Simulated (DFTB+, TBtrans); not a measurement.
# Ethenedithiol between two carbon chains: one junction, five ways to compute it

The conductance of ethenedithiol between two carbon chains at zero bias, for electrons of each energy, on one geometry, by PBE and DZP basis (SIESTA); PBE and SZ basis (SIESTA); DFTB with the mio parameters (DFTB+); GFN1-xTB (DFTB+); GFN2-xTB (DFTB+). SZ, SZP and DZP are atomic-orbital bases of growing size. Both spins are treated alike.

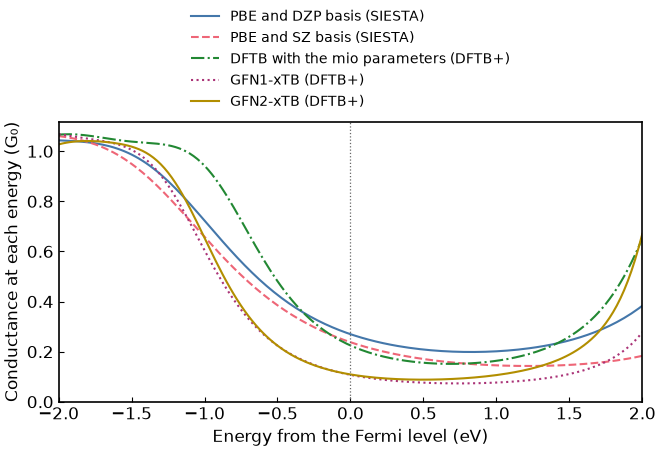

| run | conductance at the Fermi level (G₀ = 2e²/h) |
| --- | --- |
| PBE and DZP basis (SIESTA) | 0.270 |
| PBE and SZ basis (SIESTA) | 0.238 |
| DFTB with the mio parameters (DFTB+) | 0.225 |
| GFN1-xTB (DFTB+) | 0.107 |
| GFN2-xTB (DFTB+) | 0.109 |

At the Fermi level the largest conductance, 0.270 G₀ (PBE and DZP basis (SIESTA)), is 2.5 times the smallest, 0.107 G₀ (GFN1-xTB (DFTB+)). Over the whole window the curves differ from the first one by 0.07, 0.10, 0.13 and 0.12 (root mean square). The largest difference from the first one anywhere in the window is 0.29 G₀.

Wall times in the study that this comes from, which may hold more runs than are used here (HC9S, 22 atoms, k-mesh 1×1×2, transverse mesh 1×1), on shared hosts:

| program | run | level | basis | hardware | wall time |
| --- | --- | --- | --- | --- | --- |
| TBtrans | transmission | PBE | DZP | 2 MPI ranks of Intel Xeon 6975P-C (Granite Rapids) | 3.6 s |
| TBtrans | transmission | PBE | SZ | 2 MPI ranks of Intel Xeon 6975P-C (Granite Rapids) | 0.98 s |
| DFTB+ | – | – | – | 2 threads of Intel Xeon 6975P-C (Granite Rapids) | 2.5 s |
| DFTB+ | whole script | GFN2-xTB | – | 2 threads of Intel Xeon 6975P-C (Granite Rapids) | 0.46 s |

Each time is that of one step. Some steps read the files of earlier runs, which need not all be listed here.
